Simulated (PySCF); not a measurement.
NMR shielding calculation, with input and output: C2H8BF2NSi

C2H8BF2NSi, SMILES CN(C)[SiH2]B(F)F, computed with GIAO PBE/pcSseg-1 NMR shielding, non-relativistic, gas phase (PySCF 2.14.0).

The geometry comes from this level: GFN2-xTB. Figures and captions count atoms from 1; the log counts them from 0 in places.

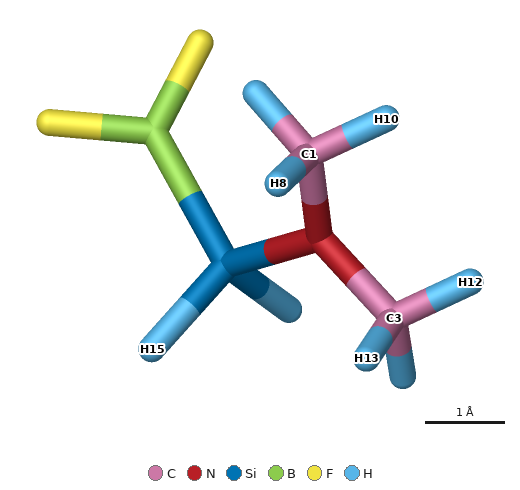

**Figure 1.** The structure as given in the input (stick view, seen at a tilt; atoms are numbered from 1 in the order of the input). Bond lengths as drawn: B–F 1.32 Å, B–Si 1.98 Å, C–H 1.09 to 1.10 Å, C–N 1.44 Å, H–Si 1.47 to 1.48 Å and N–Si 1.72 Å.

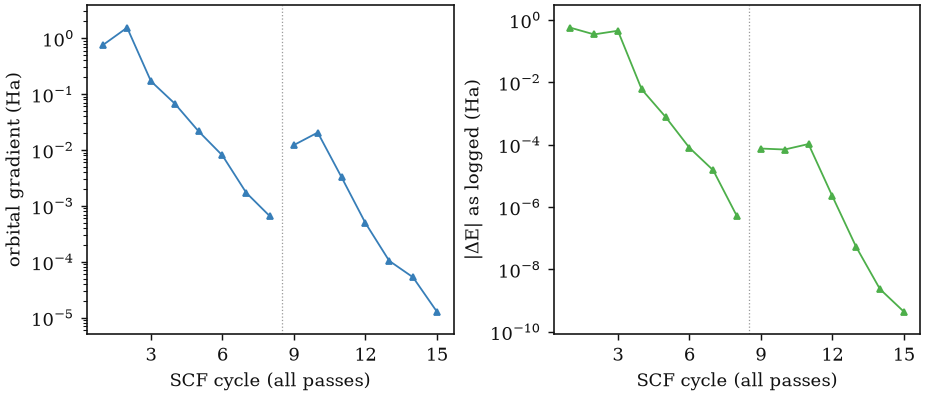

**Figure 2.** Convergence of the self-consistent field: orbital gradient and size of the energy change against the SCF cycle. The dotted line marks the change from a coarse to the final integration grid. The first 8 cycles use a coarse grid, the final grid takes over at cycle 9, and the field converges after 15 cycles in all.

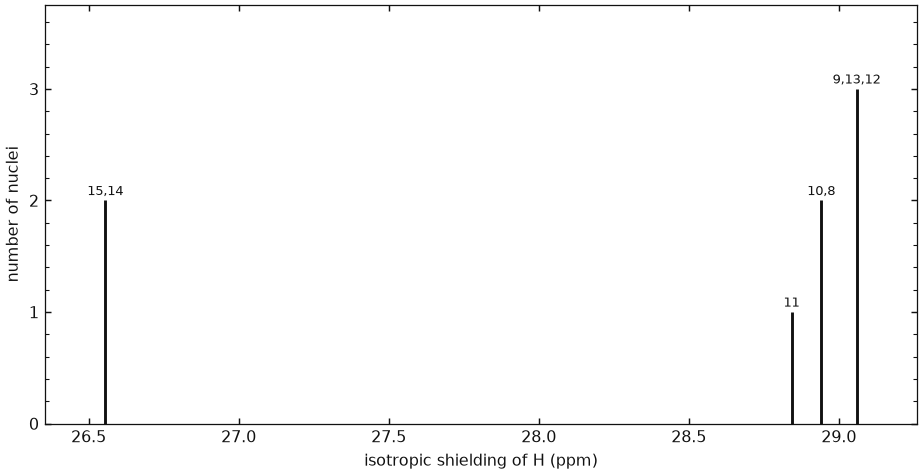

**Figure 3.** Isotropic shieldings of the hydrogen nuclei in this fixed geometry, labelled by atom number; shielding grows to the right, so chemical shift grows to the left. The least shielded is H15 (26.5 ppm), the most shielded H12 (29.1 ppm).

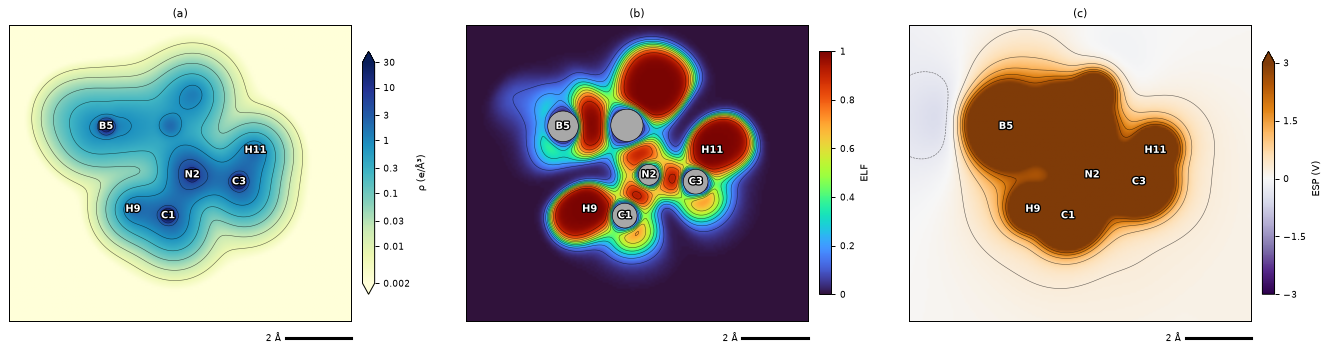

**Figure 4.** (a) total electron density; (b) electron localisation function; (c) electrostatic potential on the plane of atoms C1, N2 and C3. Grey discs, where drawn, cover atomic cores. The section cuts through C, N, B and H sites. C–H (1.09 Å): ρ is about 2 e/Å³ halfway; the ELF climbs to about 1 towards the hydrogen, as it does in any bond to H (a covalent bond by its length).

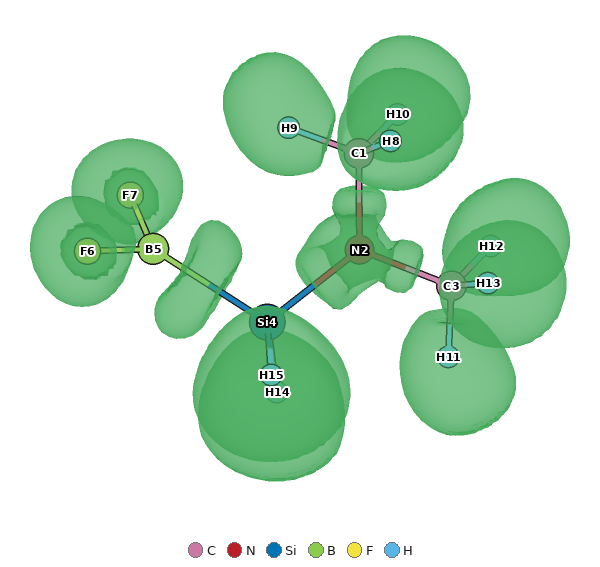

**Figure 5.** Isosurface of the ELF at 0.75 (green), seen face on. Core shells and regions of very low density are left out. Values along the shortest contacts:

The input that produced these results follows, with the program's output.

### The input
```
{"job": {"kind": "nmr", "xc": "PBE", "basis": "pcSseg-1", "pop": true}, "charge": 0, "multiplicity": 1}
C     -0.565748     0.920459     1.040247
N     -0.473532    -0.209504     0.145773
C     -1.747258    -0.857173    -0.047008
Si     0.808483    -0.436296    -0.980637
B      2.436446     0.422816    -0.257233
F      3.176368     1.273556    -0.948290
F      2.959911     0.189603     0.933473
H     -1.225688     1.700483     0.642425
H      0.419938     1.352020     1.203269
H     -0.968687     0.595567     2.004059
H     -1.613107    -1.736837    -0.668200
H     -2.161663    -1.162650     0.917245
H     -2.469076    -0.193623    -0.535988
H      0.920152    -1.899538    -1.124592
H      0.499046     0.049106    -2.346456
```

The first line tells a small driver script what to run in PySCF; the rest is the geometry in Å.

Command:
```bash
OMP_NUM_THREADS=1 python <driver script> task.json out
```

### What the program printed
```
coarse grid: 13080 points
cycle   1  E = -649.1436361217  dE =  5.592e-01  |g| = 7.613e-01  |ddm| = 3.412e+00
cycle   2  E = -648.8035575123  dE =  3.401e-01  |g| = 1.539e+00  |ddm| = 2.153e+00
cycle   3  E = -649.2487020051  dE = -4.451e-01  |g| = 1.697e-01  |ddm| = 1.732e+00
cycle   4  E = -649.2545598517  dE = -5.858e-03  |g| = 6.748e-02  |ddm| = 2.185e-01
cycle   5  E = -649.2553293420  dE = -7.695e-04  |g| = 2.157e-02  |ddm| = 6.700e-02
cycle   6  E = -649.2554082695  dE = -7.893e-05  |g| = 7.969e-03  |ddm| = 2.576e-02
cycle   7  E = -649.2554232241  dE = -1.495e-05  |g| = 1.716e-03  |ddm| = 8.108e-03
cycle   8  E = -649.2554237215  dE = -4.974e-07  |g| = 6.478e-04  |ddm| = 1.715e-03
final grid: 122728 points
cycle   9  E = -649.3183273052  dE = -7.431e-05  |g| = 1.224e-02  |ddm| = 2.831e-02
cycle  10  E = -649.3182581952  dE =  6.911e-05  |g| = 2.050e-02  |ddm| = 3.350e-02
cycle  11  E = -649.3183617907  dE = -1.036e-04  |g| = 3.253e-03  |ddm| = 2.475e-02
cycle  12  E = -649.3183640059  dE = -2.215e-06  |g| = 4.956e-04  |ddm| = 3.364e-03
cycle  13  E = -649.3183640579  dE = -5.206e-08  |g| = 1.041e-04  |ddm| = 5.042e-04
cycle  14  E = -649.3183640602  dE = -2.304e-09  |g| = 5.279e-05  |ddm| = 1.570e-04
cycle  15  E = -649.3183640607  dE = -4.379e-10  |g| = 1.285e-05  |ddm| = 3.442e-05
converged SCF energy = -649.3183640607

GIAO shielding tensors (ppm)
atom      isotropic    diamagn.    paramagn.     s11        s22        s33       span
  0 C      135.629     246.805    -111.175    112.027    115.389    179.473     67.446
  1 N      254.607     326.935     -72.328    216.691    253.668    293.462     76.771
  2 C      138.247     244.806    -106.559    113.525    118.654    182.561     69.036
  3 Si     387.723     883.465    -495.743    331.729    345.683    485.756    154.027
  4 B       66.580     197.427    -130.847     41.646     77.016     81.079     39.434
  5 F      158.090     466.851    -308.761    -73.258    222.526    325.002    398.260
  6 F      171.536     469.840    -298.304    -50.402    231.945    333.064    383.466
  7 H       28.953      30.236      -1.283     25.055     26.622     35.182     10.127
  8 H       29.048      32.132      -3.084     24.140     29.177     33.828      9.689
  9 H       28.930      30.237      -1.307     25.148     26.422     35.220     10.073
 10 H       28.842      30.055      -1.213     24.532     27.122     34.873     10.341
 11 H       29.073      29.316      -0.243     24.864     26.677     35.677     10.813
 12 H       29.057      29.135      -0.079     24.865     26.937     35.368     10.502
 13 H       26.570      30.314      -3.744     23.276     25.047     31.387      8.111
 14 H       26.541      30.041      -3.500     23.152     24.345     32.127      8.976
```

### Summary

- outcome: converged
- total energy: −649.318364 hartree
- HOMO: −5.10 eV
- LUMO: −2.24 eV
- dipole moment: 1.69 D
- isotropic shielding, C: 135.6 to 138.2 ppm
- isotropic shielding, N: 254.6 ppm
- isotropic shielding, Si: 387.7 ppm
- isotropic shielding, B: 66.6 ppm
- isotropic shielding, F: 158.1 to 171.5 ppm
- hardware: 1 CPU thread, shared host
- wall time: 29 s
- peak memory: 0.68 GiB

### Notes

Settings chosen away from the usual ones: PBE/pcSseg-1.

Hardware: one thread of Arm Neoverse V2. The machine was shared with other jobs.
